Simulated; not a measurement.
CH5Ga (SMILES [CH3][GaH2])

```
atom    x (Å)    y (Å)    z (Å)
   C  -0.1171  -1.5583   1.6201
  Ga   0.4936   0.0854   0.7035
   H  -0.8844  -1.3661   2.3940
   H  -0.5307  -2.2704   0.8750
   H   0.7495  -2.0664   2.0937
   H  -0.0894   1.5124   1.0772
   H   1.5943  -0.0212  -0.4350
```

Geometry: PBE-D3(BJ)/def2-SVP.

The calculation used isolated molecule in a Gaussian basis; Kohn-Sham density functional theory, functional PBE0.

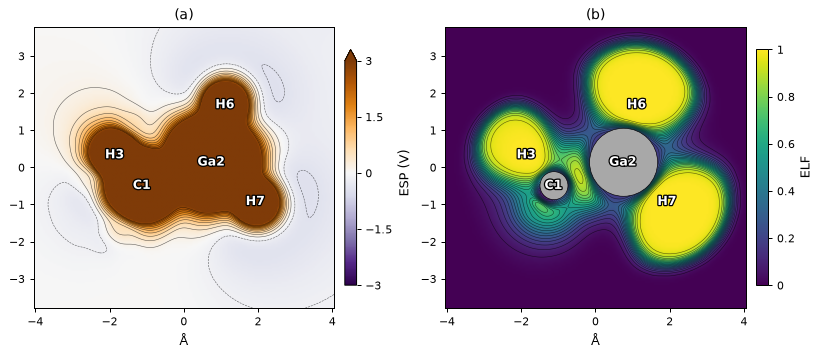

Figure 1. (a) molecular electrostatic potential; (b) electron localisation function on the plane of atoms C1, Ga2 and H7. Grey discs cover the atomic cores in the ELF map.

### Describe what can be read from this map.

- The section cuts through C, Ga and H sites.
- C–Ga (1.98 Å): the ELF peaks at about 0.90 in the valence shell of C, 0.7 Å from its nucleus, and is about 0.55 at the midpoint.
- C–H (1.11 Å): the ELF climbs to about 1 towards the hydrogen, as it does in any bond to H (a covalent bond by its length).
- Ga–H (1.59 Å): the ELF climbs to about 1 towards the hydrogen.
- In this plane, outside the dense part of the molecule, the potential is most negative (−0.5 V) near H7.

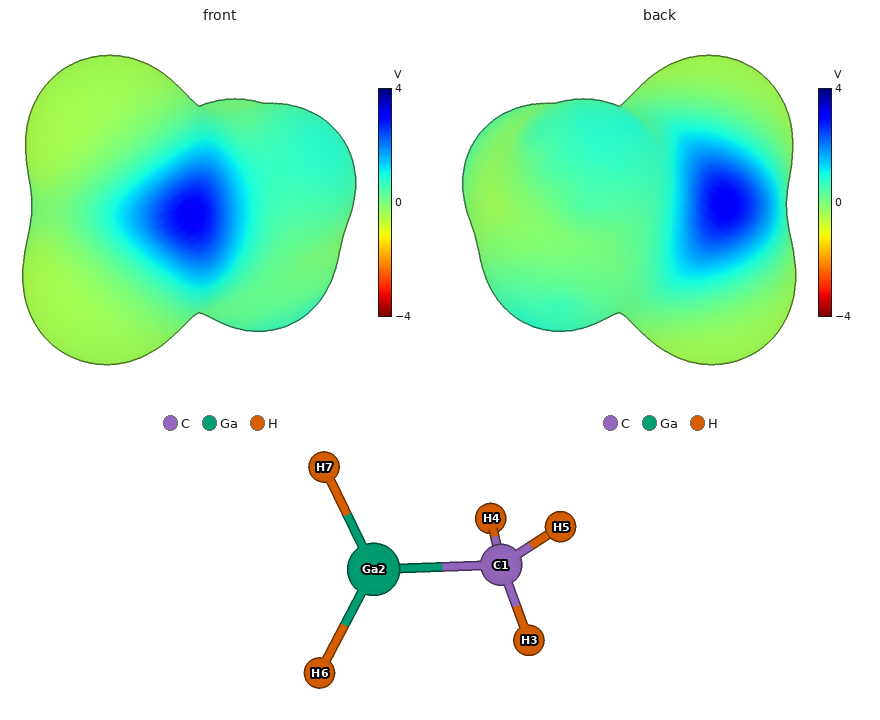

Figure 2. The molecular electrostatic potential painted on the density surface at 0.002 e/bohr³, seen from the front and from behind; red is negative and blue positive. The bare structure is drawn below in the same view.

### Describe the electrostatic potential map.

The most negative region (about −0.5 V, or −12 kcal/mol for a unit charge) lies over H6 and H7, the most positive (about +3.1 V, or +71 kcal/mol for a unit charge) over Ga2.

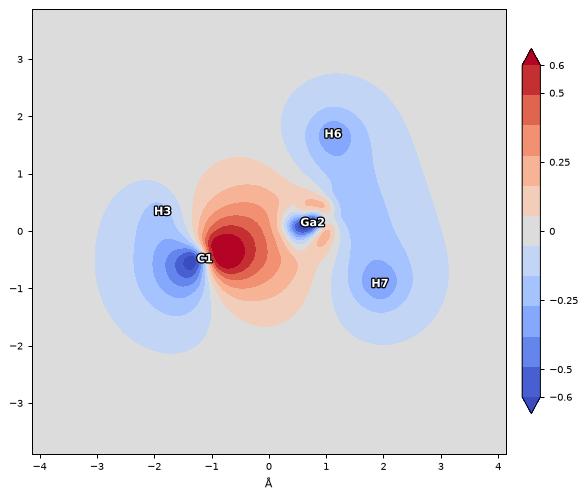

Figure 3. The HOMO on the plane of atoms C1, Ga2 and H7 (values in Å⁻³ᐟ²; the overall sign is arbitrary).

### Where does this orbital lie, and at what energy?

By Hirshfeld shares it lies mainly on C1 (about 40 %), Ga2 (about 30 %), H7 (about 10 %) and H6 (about 10 %). Its energy is −8.02 eV.

Cost: the run behind this (7 atoms in its input) took 4.2 s on one thread of Arm Neoverse V1. Command: `dft run input.yaml --threads 1 --pin off --max-ram 2610MiB --events-out events.jsonl --progress --plain --runs-dir runs`. The host was shared with other jobs. The program was a development build.
